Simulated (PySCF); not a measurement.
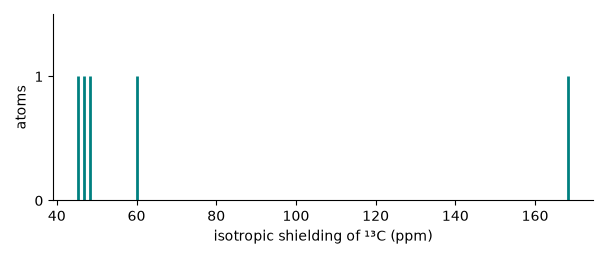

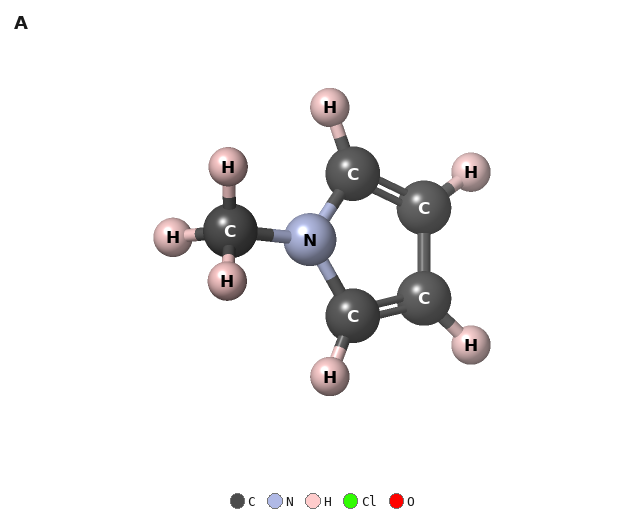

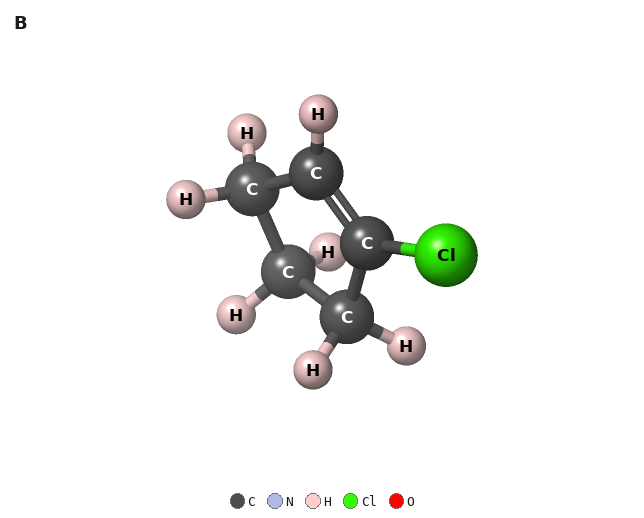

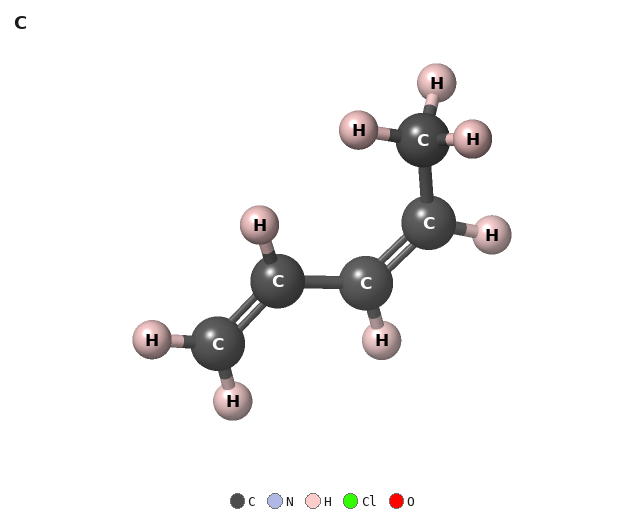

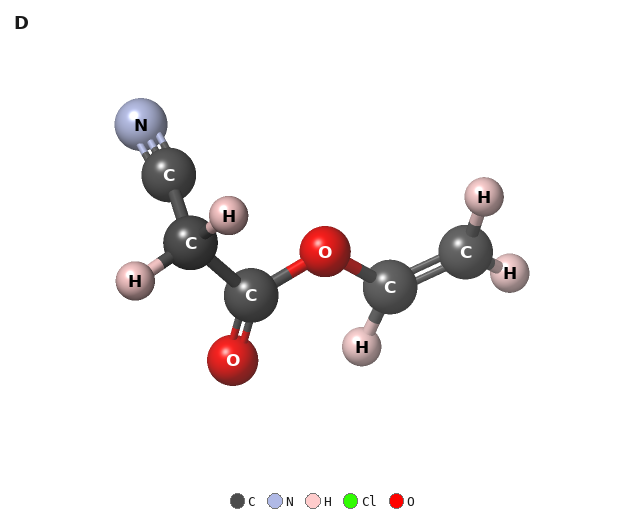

The sticks are computed shieldings of one of the molecules, for one fixed geometry (PBE0-D3(BJ)/def2-SVP) with near-equal lines merged to their mean. Low shielding means a high chemical shift. Method: GIAO PBE0/pcSseg-1 NMR shielding, non-relativistic, gas phase (PySCF 2.14.0).

> Which molecule gives this pattern?

C, `C=C/C=C\C`. Its 5 C atoms give lines at 45.2, 46.8, 48.4, 60.2, 168.3 ppm.

Timing: 4 timed runs behind this (PBE0/pcSseg-1 NMR shielding; inputs of 13 atoms) needed 6.5 to 31 s of wall time each, on one thread (processor not recorded).
